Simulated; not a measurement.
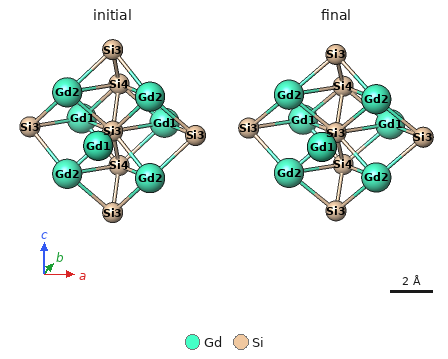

The structure of solid GdSi (built on the CrB type) (coarse preliminary run) before (left) and after (right) a relaxation, at one scale.

Style: ball-and-stick. Shown: the atoms within 4.2 Å of the atom that moves most (axes of the conventional cell (2 times the calculation's cell)), slightly off an axis. Lengths and directions refer to the drawn axes.

These are results of DFT PBE+U, scalar-relativistic, plane waves, PAW, not measurements. (plane-wave cutoff 420 eV; k-point mesh 6 × 6 × 6; occupations gaussian; smearing width 0.05 eV; U Gd 6.0 eV; collinear spin; cell relaxed at fixed volume; force threshold 0.04 eV/Å; at most 40 steps)

**Summarise the run.**

After 3 accepted moves (5 points after the start) the energy has fallen by 26.9 meV per atom. The largest force component goes from 0.49 to 0.015 eV/Å. The pressure goes from −0.48 to −0.40 GPa. The line search rejected the trial step at point 3 of the run. The SCF was repeated once at an unchanged geometry on a basis and grid sized afresh for the cell, which shifted the energy by 0.2 meV per atom at most. The largest moves relative to the cell, 0.098 Å, are those of Si3 and Si4. Si3 goes along −b. By element the largest moves are Si 0.098 Å, Gd 0.043 Å. The drawn cell changes at constant volume: a 4.107 → 4.326 Å (+5.3 %), b 10.852 → 10.732 Å (−1.1 %), c 4.046 → 3.884 Å (−4.0 %). Some distances before and after: Gd1–Si3 3.061 → 3.158 Å, Gd1–Si3 (another image) 3.155 → 3.065 Å, Si3–Si4 2.454 → 2.498 Å, Gd1–Si4 3.014 → 2.997 Å. The space group stays Cmcm (No. 63). The run took 77 s on 2 threads of Arm Neoverse V2 (shared host), peak memory 0.69 GiB.
